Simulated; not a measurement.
# H3OSSi (SMILES OS[SiH2-]) (charge −1): what the fields show

Input file:

```
crystal:
  periodic: [false, false, false]
  atoms:
    - { symbol: O, position_ang: [-1.20045, -1.5608, -0.34166] }
    - { symbol: S, position_ang: [0.44399, -1.24044, 0.11137] }
    - { symbol: Si, position_ang: [0.2205, 0.91868, 0.06017] }
    - { symbol: H, position_ang: [-1.57914, -0.66568, -0.44436] }
    - { symbol: H, position_ang: [-0.99073, 1.07506, 0.89634] }
    - { symbol: H, position_ang: [-0.35003, 1.09143, -1.2948] }
total_charge: -1
basis:
  gaussian: { orbitals: "6-31G*" }
hamiltonian:
  xc: b3lyp
  dispersion: d4
relax:
  f_tol: 0.015
  max_steps: 40
output:
  orbitals: {}
```

Command:

```sh
dft run input.yaml --threads 1 --pin off --max-ram 2048MiB --backend cpu --events-out ev --progress --plain --runs-dir out
```

The fields are those of the relaxed geometry.

Computed with RKS B3LYP-D4/6-31G* in the program.

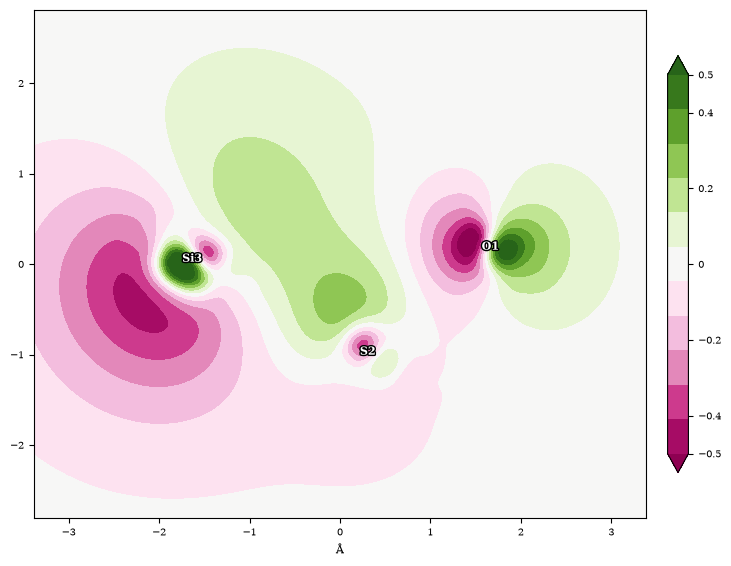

Figure 1. The HOMO on the plane of atoms O1, S2 and Si3 (values in Å⁻³ᐟ²; the overall sign is arbitrary).

> Describe this orbital and give its energy.

It lies mainly on Si3 (about 70 %), S2 (about 10 %) and O1 (about 10 %). Its energy is −0.23 eV.

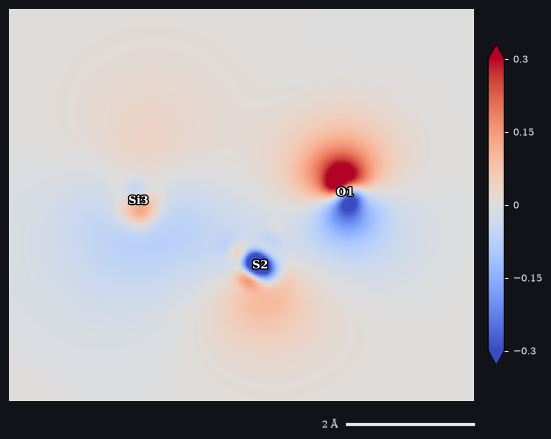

Figure 2. The HOMO−1 on the plane of atoms O1, S2 and Si3 (values in Å⁻³ᐟ²; the overall sign is arbitrary).

> What is the character of this orbital?

Its weight (Hirshfeld) is mainly on S2 (about 70 %) and O1 (about 15 %); largely a lone pair of S2. Its energy is −0.90 eV.

The B3LYP-D4/6-31G* relaxation behind this (6 atoms in its input) took 18 s of wall time on one thread (processor not recorded). The program was a development build.
